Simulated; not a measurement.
Geometry relaxation of AcC

The run: geometry relaxation of AcC (P6₃mc, 4 atoms in the cell). Method and program: DFT PBE, scalar-relativistic, plane waves, PAW, no spin polarisation.

The structure was built on a prototype by a generator; it need not be a known phase. Figures and captions count atoms from 1; the log counts them from 0 in places.

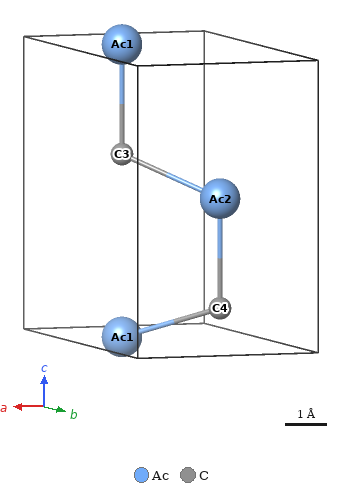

The input geometry (ball-and-stick view of the cell of the calculation, seen at an oblique angle; atoms are numbered from 1 in the order of the input).

## Input file
```yaml
crystal:
  lattice:
    - [4.5387193225, 1.0e-10, 0.0]
    - [-2.2693596613, 3.9306462339, 0.0]
    - [0.0, 0.0, 7.4333743329]
  atoms:
    - { symbol: Ac, position: [0.6666666667, 0.3333333333, 0.0] }
    - { symbol: Ac, position: [0.3333333333, 0.6666666667, 0.5] }
    - { symbol: C, position: [0.6666666667, 0.3333333333, 0.6252] }
    - { symbol: C, position: [0.3333333333, 0.6666666667, 0.1252] }
basis:
  ecutwfc: 600
  ecutrho_ratio: 5
kpoints:
  mp_grid: { grid: [6, 6, 4] }
hamiltonian:
  xc: pbe
scf:
  occupations: { method: gaussian, width: 0.05 }
output:
  forces: true
  stress: true
  eigenvalues: true
relax:
  f_tol: 0.04
  max_steps: 40
  cell: { stress_tol: 0.4, fix: [volume] }
```

Machine: 4 threads of Intel Xeon @ 2.90GHz (Ice Lake), 16 GiB of memory available, shared host.

Launched with:
```bash
dft run input.yaml --threads 4 --pin off --max-ram 6144MiB --backend cpu --events-out ev --progress --plain --runs-dir out
```

## Log
```
Engine: dft, x86_64-unknown-linux-gnu
Pseudopotentials: kind: paw
Pseudopotential: Ac, paw, valence charge 21, recommended cutoff 590 eV (normal), Ac.paw
Pseudopotential: C, paw, valence charge 4, recommended cutoff 420 eV (normal), C.paw
Functional definition: PBE
  parameter kappa = 0.804
  parameter beta = 0.06672455060314922
  exchange = pbe_x(kappa = kappa, mu = beta*pi^2/3)
  correlation = pbe_c(beta = beta)
Crystal: 4 atoms, lattice volume = 132.612 Å³
Basis set: ecut = 600 eV, 4391 PW (Γ), exchange–correlation on 90×90×144 points (8 copies of the dense FFT grid, shifted against one another)
Bands: 30, of which v1, the nominal top of the filled ones, is band 25 counted from 1 (24 counted from 0)
Symmetry: 12 space group operations
Space group: P63mc (ITA 186), of the structure as read, at distance tolerance 5.1e-5 Å
k-points: 21 of 144 (time reversal used)
Non-local potential: Ac, projectors of the file, l = 0: 3, l = 1: 3, l = 2: 3, l = 3: 3
Non-local potential: C, projectors of the file, l = 0: 2, l = 1: 2, l = 2: 1
PAW form: soft (Blöchl's): semilocal exchange-correlation on the pseudo side does not see the compensation charge
PAW one-centre angular grid: Ac, 590 points (default); XC on 64 Gauss nodes
PAW one-centre angular grid: C, 110 points (default); XC on 64 Gauss nodes
Initial density: superposition of atomic densities (chi_scale 0.1, normalization cell, long waves kept (reshape's long-wave potential 0.00 eV rms))
Initial wavefunctions: pseudopotential atomic-orbital guess
Functional: x = pbe(κ = 0.804, μ = 0.2195149727645171), c = pbe(β = 0.06672455060314922)
SCF iter   1: F=—  HF=-32568.578694 eV  |F-HF|=—  |Δ(HF+E_count)|=         —  Δρ=3.85e-2  dr2=4.72e0  ethr=3.10e-3  ⟨swp⟩=10.0  Hψ=3187  notcnv=0
preconditioner: auto → Kerker (q_TF=auto, 2.319 Å⁻¹)  [metal: Δε(μ)=0.026 eV  Ē_g=10.507 eV  σ=0.050 eV  W_gap=0.28  n_scr=22 (ndim 8)  ℏωp=16.4 eV  f_vac=0.000  D(μ)=11.29/eV (n_scr^D=134)]
SCF iter   2: F=—  HF=-32567.886676 eV  |F-HF|=—  |Δ(HF+E_count)|=   6.92e-1  Δρ=1.99e-2  dr2=1.34e0  ethr=3.10e-3  ⟨swp⟩=2.3  Hψ=1050  notcnv=0  defer=4
SCF iter   3: F=—  HF=-32567.647352 eV  |F-HF|=—  |Δ(HF+E_count)|=   2.39e-1  Δρ=6.74e-3  dr2=1.47e-1  ethr=2.68e-3  ⟨swp⟩=2.0  Hψ=815  notcnv=0  defer=4
SCF iter   4: F=—  HF=-32567.639174 eV  |F-HF|=—  |Δ(HF+E_count)|=   8.18e-3  Δρ=1.88e-3  dr2=8.73e-3  ethr=2.94e-4  ⟨swp⟩=3.4  Hψ=972  notcnv=0  defer=4
SCF iter   5: F=—  HF=-32567.645630 eV  |F-HF|=—  |Δ(HF+E_count)|=   6.46e-3  Δρ=4.77e-4  dr2=3.86e-4  ethr=1.75e-5  ⟨swp⟩=2.0  Hψ=1000  notcnv=0  defer=4
SCF iter   6: F=—  HF=-32567.646147 eV  |F-HF|=—  |Δ(HF+E_count)|=   5.17e-4  Δρ=1.55e-4  dr2=5.28e-5  ethr=7.72e-7  ⟨swp⟩=2.0  Hψ=838  notcnv=0  defer=4
SCF iter   7: F=—  HF=-32567.646299 eV  |F-HF|=—  |Δ(HF+E_count)|=   1.52e-4  Δρ=4.97e-5  dr2=5.43e-6  ethr=1.06e-7  ⟨swp⟩=2.0  Hψ=900  notcnv=0  defer=4
SCF iter   8: F=—  HF=-32567.646303 eV  |F-HF|=—  |Δ(HF+E_count)|=   4.66e-6  Δρ=1.88e-5  dr2=6.28e-7  ethr=1.09e-8  ⟨swp⟩=2.4  Hψ=994  notcnv=0  defer=4
SCF iter   9: F=-32567.646304 eV  HF=-32567.646304 eV  |F-HF|=3.79e-8  |Δ(HF+E_count)|=   4.01e-7  Δρ=5.38e-6  dr2=5.32e-8  ethr=2.00e-10  ⟨swp⟩=8.5  Hψ=3267  notcnv=0
SCF 1 converged in 9 iterations: F = -32567.646304 eV  dr2 = 5.32e-8
  greatest PAW one-centre occupation: 0.994 electrons in one spin orbital (limit 2), on the Ac atom at site 0 (counted from 0), in its partial waves of l = 2
relax step   1: F+E_penalty+E_count = -32567.64630369 eV  Δ(F+E_penalty+E_count) = +0.000e0 eV  max|allowed force component| = 4.278e-2 eV/Å  Δτ_max = 0.0000 Å  P = -8.342 GPa  Ω = 132.612 Å³  fix = [volume]  reactions: volume -8.342 GPa  (9 SCF iters, dr2 threshold 1.00e-7 eV, accepted)
Basis set: ecut = 600 eV, 4403 PW (Γ), exchange–correlation on 90×90×144 points (8 copies of the dense FFT grid, shifted against one another)
Initial density: handed on by an earlier stage of this run
Initial wavefunctions: those handed on with the density
iter 1 solved again at ethr=1.63e-5 eV; its pass at ethr=3.10e-3 eV (dr2=8.15e-3 eV) is discarded
SCF iter   1: F=—  HF=-32567.657990 eV  |F-HF|=—  |Δ(HF+E_count)|=         —  Δρ=3.44e-3  dr2=8.20e-3  ethr=1.63e-5  ⟨swp⟩=2.6  Hψ=4836  notcnv=0
preconditioner: auto → LDOS  [metal: Δε(μ)=0.016 eV  Ē_g=10.326 eV  σ=0.050 eV  W_gap=0.17  n_scr=22 (ndim 8)  ℏωp=16.4 eV  f_vac=0.044  D(μ)=13.44/eV (n_scr^D=182)  β→1.0]
SCF iter   2: F=—  HF=-32567.658664 eV  |F-HF|=—  |Δ(HF+E_count)|=   6.75e-4  Δρ=7.08e-4  dr2=7.49e-4  ethr=1.63e-5  ⟨swp⟩=2.1  Hψ=914  notcnv=0
SCF iter   3: F=—  HF=-32567.658890 eV  |F-HF|=—  |Δ(HF+E_count)|=   2.26e-4  Δρ=2.93e-4  dr2=1.28e-4  ethr=1.50e-6  ⟨swp⟩=2.9  Hψ=1159  notcnv=0
SCF iter   4: F=—  HF=-32567.658963 eV  |F-HF|=—  |Δ(HF+E_count)|=   7.27e-5  Δρ=1.57e-4  dr2=3.60e-5  ethr=2.55e-7  ⟨swp⟩=2.0  Hψ=1147  notcnv=0
SCF iter   5: F=—  HF=-32567.658954 eV  |F-HF|=—  |Δ(HF+E_count)|=   8.73e-6  Δρ=6.48e-5  dr2=1.01e-5  ethr=7.20e-8  ⟨swp⟩=2.0  Hψ=1016  notcnv=0
SCF iter   6: F=—  HF=-32567.658953 eV  |F-HF|=—  |Δ(HF+E_count)|=   1.04e-6  Δρ=3.42e-5  dr2=3.01e-6  ethr=2.03e-8  ⟨swp⟩=3.0  Hψ=1173  notcnv=0
SCF iter   7: F=-32567.658953 eV  HF=-32567.658953 eV  |F-HF|=1.85e-7  |Δ(HF+E_count)|=   5.87e-7  Δρ=1.12e-5  dr2=2.94e-7  ethr=8.00e-10  ⟨swp⟩=6.9  Hψ=3503  notcnv=0
SCF 2 converged in 7 iterations: F = -32567.658953 eV  dr2 = 2.94e-7
  greatest PAW one-centre occupation: 0.994 electrons in one spin orbital (limit 2), on the Ac atom at site 1 (counted from 0), in its partial waves of l = 2
relax step   2: F+E_penalty+E_count = -32567.65895256 eV  Δ(F+E_penalty+E_count) = -1.265e-2 eV  max|allowed force component| = 3.470e-2 eV/Å  Δτ_max = 0.0456 Å  P = -8.465 GPa  Ω = 132.612 Å³  energy of the carried Pulay correction = +1.233e-18 eV  fix = [volume]  reactions: volume -8.465 GPa  (7 SCF iters, dr2 threshold 4.00e-7 eV, accepted)
Initial wavefunctions: pseudopotential atomic-orbital guess (no wavefunctions were taken with the density)
iter 1 solved again at ethr=3.78e-8 eV; its pass at ethr=3.10e-3 eV (dr2=1.89e-5 eV) is discarded
SCF iter   1: F=—  HF=-32567.658555 eV  |F-HF|=—  |Δ(HF+E_count)|=         —  Δρ=7.60e-5  dr2=2.87e-7  ethr=3.78e-8  ⟨swp⟩=4.9  Hψ=5392  notcnv=0
preconditioner: auto → LDOS  [metal: Δε(μ)=0.015 eV  Ē_g=10.326 eV  σ=0.050 eV  W_gap=0.16  n_scr=22 (ndim 8)  ℏωp=16.4 eV  f_vac=0.041  D(μ)=13.59/eV (n_scr^D=182)  β→1.0]
SCF iter   2: F=—  HF=-32567.658955 eV  |F-HF|=—  |Δ(HF+E_count)|=   3.99e-4  Δρ=7.54e-6  dr2=1.58e-7  ethr=5.74e-10  ⟨swp⟩=2.0  Hψ=993  notcnv=0
SCF iter   3: F=—  HF=-32567.658955 eV  |F-HF|=—  |Δ(HF+E_count)|=   1.25e-8  Δρ=4.82e-6  dr2=6.94e-8  ethr=3.16e-10  ⟨swp⟩=1.3  Hψ=650  notcnv=0
SCF iter   4: F=—  HF=-32567.658955 eV  |F-HF|=—  |Δ(HF+E_count)|=   8.87e-9  Δρ=3.24e-6  dr2=1.50e-8  ethr=1.39e-10  ⟨swp⟩=2.8  Hψ=1055  notcnv=0
SCF iter   5: F=-32567.658955 eV  HF=-32567.658955 eV  |F-HF|=3.60e-10  |Δ(HF+E_count)|=   5.07e-9  Δρ=8.66e-7  dr2=1.19e-9  ethr=5.12e-12  ⟨swp⟩=5.1  Hψ=3073  notcnv=0
SCF 3 converged in 5 iterations: F = -32567.658955 eV  dr2 = 1.19e-9
relax step   3: F+E_penalty+E_count = -32567.65895482 eV  Δ(F+E_penalty+E_count) = -2.265e-6 eV  max|allowed force component| = 3.480e-2 eV/Å  Δτ_max = 0.0000 Å  P = -8.465 GPa  Ω = 132.612 Å³  fix = [volume]  reactions: volume -8.465 GPa  stress off target by 8.31e-2 GPa on what of the cell is left free  SCF on the basis re-selected at this cell (its energy is not comparable with the rows above)  (5 SCF iters)
```

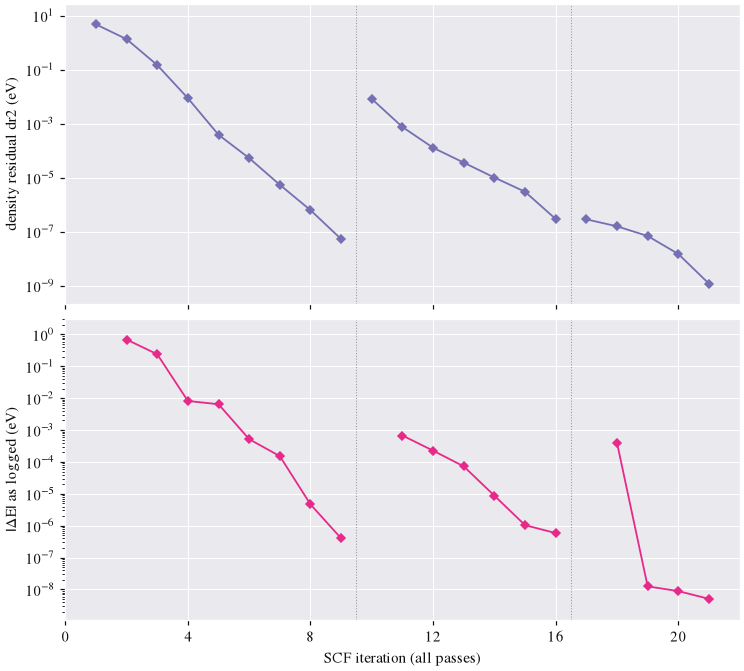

Convergence of the self-consistent field: density residual dr2 and size of the energy change against the SCF iteration. The dotted lines part the SCF passes of the relaxation: geometry steps, rejected trials and re-solves on a re-selected basis. The passes take 9, 7 and 5 iterations.

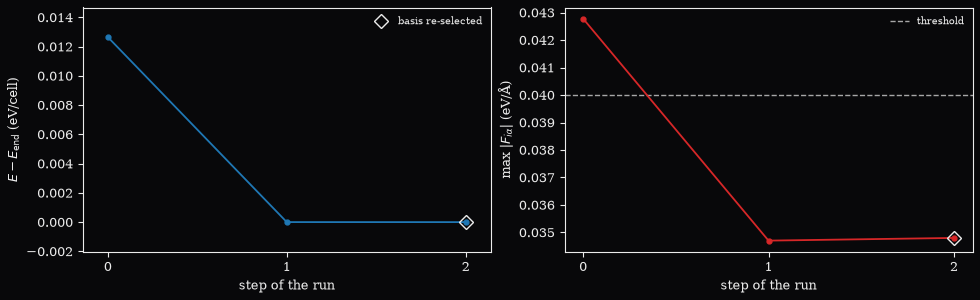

Progress of the relaxation, step by step (the first geometry is step 0 here and step 1 in the log).

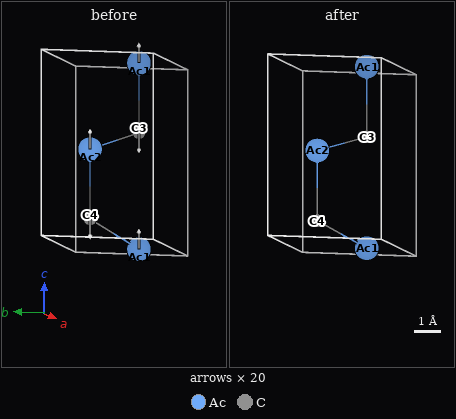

Before (left) and after (right) the relaxation, at one scale (ball-and-stick view of the cell of the calculation, seen at an oblique angle). The white arrows give the displacements (without the part carried along by the change of the cell), magnified 20 times. Over 1 geometry step the energy falls by 12.6 meV per cell of the calculation. Largest force component: 0.043 eV/Å at the start, 0.035 eV/Å at the end. Pressure: −8.34 GPa at the start and −8.47 GPa at the end. The largest moves relative to the cell, 0.044 Å, are those of Ac1, Ac2, C3 and C4. By element the largest moves are C 0.044 Å, Ac 0.044 Å. The drawn cell changes at constant volume: a = b 4.539 → 4.597 Å (+1.3 %), c 7.433 → 7.247 Å (−2.5 %). Among the contacts that change: Ac1–C3 2.786 → 2.805 Å. Among the angles that change: C3–Ac1–C4 109.6° → 107.1°, Ac1–C4–Ac2 109.6° → 107.1°, Ac1–C4–Ac1 109.4° → 111.7°. The space group stays P6_3mc (No. 186). A last SCF at the same geometry on a re-selected plane-wave basis shifts the energy by next to nothing (0.0 meV per cell of the calculation). (Atoms are counted from 1 in the order of the input.)

```
basis re-selected at this cell: Δ(F+E_penalty+E_count) = -2.265e-6 eV, ΔP = -0.000 GPa vs the last step (what re-selecting the basis moved, of the pressure what is left beyond the Pulay correction that the steps carried, after the strain that the cell walked since its last selection, with what the two solves' SCF thresholds leave and, on support functions, any second-order correction that the steps lacked; it is no measure of the basis error at this ecutwfc). This SCF's stress stands 8.31e-2 GPa from its target on what of the cell is left free (relax.cell.stress_tol is 4.00e-1 GPa) and its largest allowed force component is 3.48e-2 eV/Å (relax.f_tol is 4.00e-2 eV/Å): within both
SCF converged after 5 iterations
Free energy (F): -32567.658955 eV
Harris-Foulkes:  -32567.658955 eV  (|F-HF|=3.60e-10)
Internal energy: -32567.641967 eV  (E = F + TS)
E sigma→0 (E₀):  -32567.650461 eV
Entropy (-TS):   -0.016988 eV (-4.247 meV/atom)
Fermi energy:    7.838099 eV
--- Per-component energies (eV) ---
  E_band       = -1422.716675
  E_kinetic    = 947.498694
  E_local      = -7780.923928  (includes V_loc(G=0)·N_el)
  E_nonlocal   = 1315.049653
  E_hartree    = 2766.753262
  E_xc         = -1324.475954
  E_vxc        = -553.906511  (∫ρ·V_xc dr)
  E_paw        = -23497.792625  (= ΣΔE_a)
  E_vpaw       = -883.940999  (= ΣTr[D̂ρ^β])
  E_aug_tail   = 0.001324  (compensation charges beyond the density's cutoff)
  E_ewald      = -4993.752394
  E_smearing   = -0.016988  (= −TS)
  E_closure    = 0.000000  (closes the sum)
  Σ components = -32567.658955   (vs F -32567.658955, Δ=0.00e0)
--- Forces (eV/Å), atoms counted from 1 ---
  atom   1  Ac     0.00000000     0.00000000    -0.03479208
  atom   2  Ac    -0.00000000     0.00000000    -0.03479208
  atom   3  C      0.00000000    -0.00000000     0.03480819
  atom   4  C     -0.00000000     0.00000000     0.03480819
  max |Σ_I F_I| component: 3.22e-5 eV/Å
--- Stress (GPa, compression-positive) ---
       -8.423950      -0.000000      -0.000000
       -0.000000      -8.423950      -0.000000
       -0.000000      -0.000000      -8.548529
  P = ⅓ Tr σ = -8.4655 GPa (-84.655 kbar)
--- Band table (eV; the first three rows and the last of 21) ---
  k-point 0: bands = ["-65.7379", "-65.7379", "-65.7379", "-65.7379", "-65.7292", "-65.7292", "-65.7291", "-65.7291", "-65.7210", "-65.7210", "-26.4733", "-26.4523", "-6.6099", "-6.1246", "-6.1246", "-6.0397", "-6.0397", "-5.9939", "-0.4259", "0.2087", "6.9427", "6.9427", "7.2264", "7.3681", "7.3681", "7.3797", "8.7345", "10.9597", "10.9597", "11.1920"]
  k-point 1: bands = ["-65.7379", "-65.7379", "-65.7379", "-65.7379", "-65.7292", "-65.7292", "-65.7291", "-65.7291", "-65.7210", "-65.7210", "-26.4702", "-26.4554", "-6.5306", "-6.1123", "-6.1123", "-6.0972", "-6.0522", "-6.0522", "-0.2904", "0.1578", "6.8896", "6.9884", "6.9884", "7.0588", "7.2865", "7.2865", "9.3089", "10.8660", "11.2121", "11.2121"]
  k-point 2: bands = ["-65.7379", "-65.7379", "-65.7379", "-65.7379", "-65.7291", "-65.7291", "-65.7291", "-65.7291", "-65.7210", "-65.7210", "-26.4628", "-26.4628", "-6.3256", "-6.3256", "-6.0824", "-6.0824", "-6.0824", "-6.0824", "-0.0235", "-0.0235", "6.7168", "6.7168", "7.1200", "7.1200", "7.1200", "7.1200", "10.1710", "10.1710", "11.8907", "11.8907"]
  k-point 20: bands = ["-65.7379", "-65.7379", "-65.7379", "-65.7379", "-65.7291", "-65.7291", "-65.7291", "-65.7291", "-65.7210", "-65.7210", "-26.4510", "-26.4510", "-6.5977", "-6.5977", "-6.3068", "-6.3068", "-6.1079", "-6.1079", "0.5883", "0.5883", "6.7230", "6.7230", "7.5296", "7.5296", "7.8138", "7.8138", "10.1897", "10.1897", "11.6828", "11.6828"]
--- Relaxed structure (2 steps of the walk, 2 accepted, 1 SCFs on fresh bases) ---
  F+E_penalty+E_count = -32567.65895482 eV   max|allowed force component| = 3.480e-2 eV/Å   (the final SCF, on the basis selected at the relaxed cell)
  cell:  # Å, volume = 132.6121 Å³
    - [4.596707185267836, 7.987516679070267e-11, 2.571208578457351e-34]
    - [-2.298353592703092, 3.98086519616047, -1.7804336109076215e-34]
    - [4.211046000778103e-34, -9.357880001729119e-35, 7.247011949952288]
  atoms:
    - { symbol: Ac, position: [0.6666666666666666, 0.3333333333333333, 0.006131711423198593] }
    - { symbol: Ac, position: [0.3333333333333333, 0.6666666666666665, 0.5061317114231988] }
    - { symbol: C, position: [0.6666666666666666, 0.3333333333333333, 0.6190682885768015] }
    - { symbol: C, position: [0.3333333333333333, 0.6666666666666665, 0.11906828857680145] }
```

## Trajectory as extended XYZ (Å, eV, eV/Å), 3 frames, from step=1 to step=3
```
4
Lattice="4.5387 0.0000 0.0000 -2.2694 3.9306 0.0000 0.0000 0.0000 7.4334" Properties=species:S:1:pos:R:3:forces:R:3 step=1 energy=-32567.64630 pressure_GPa=-8.34
Ac    2.2694    1.3102    0.0000    0.0000   0.0000   0.0427
Ac    0.0000    2.6204    3.7167    0.0000   0.0000   0.0427
C     2.2694    1.3102    4.6473    0.0000   0.0000  -0.0428
C     0.0000    2.6204    0.9307    0.0000   0.0000  -0.0428
4
Lattice="4.5967 0.0000 0.0000 -2.2984 3.9809 0.0000 0.0000 0.0000 7.2470" Properties=species:S:1:pos:R:3:forces:R:3 step=2 energy=-32567.65895 pressure_GPa=-8.47
Ac    2.2984    1.3270    0.0444    0.0000   0.0000  -0.0346
Ac    0.0000    2.6539    3.6679    0.0000   0.0000  -0.0346
C     2.2984    1.3270    4.4864    0.0000   0.0000   0.0348
C     0.0000    2.6539    0.8629    0.0000   0.0000   0.0348
4
Lattice="4.5967 0.0000 0.0000 -2.2984 3.9809 0.0000 0.0000 0.0000 7.2470" Properties=species:S:1:pos:R:3:forces:R:3 step=3 energy=-32567.65895 pressure_GPa=-8.47
Ac    2.2984    1.3270    0.0444    0.0000   0.0000  -0.0348
Ac    0.0000    2.6539    3.6679    0.0000   0.0000  -0.0348
C     2.2984    1.3270    4.4864    0.0000   0.0000   0.0348
C     0.0000    2.6539    0.8629    0.0000   0.0000   0.0348
```

## Summary

- outcome: converged
- space group (tolerance 0.01 Å): P6₃mc (186)
- electrons treated: 50
- free energy: −32567.6590 eV
- Fermi energy: 7.838 eV
- gap on the k-point mesh: none (metallic)
- pressure: −8.47 GPa
- final volume: 132.61 Å³
- largest force (length of the vector) at the end: 0.035 eV/Å
- final cell: a = 4.597 Å, b = 4.597 Å, c = 7.247 Å, α = 90.00°, β = 90.00°, γ = 120.00°
- wall time: 8.6 s (CPU time 32 s)
- peak memory: 0.81 GiB

Spin–orbit coupling is left out, which matters for Ac. The cell is under a tension of 8.5 GPa at this level, so it is not at its equilibrium volume.
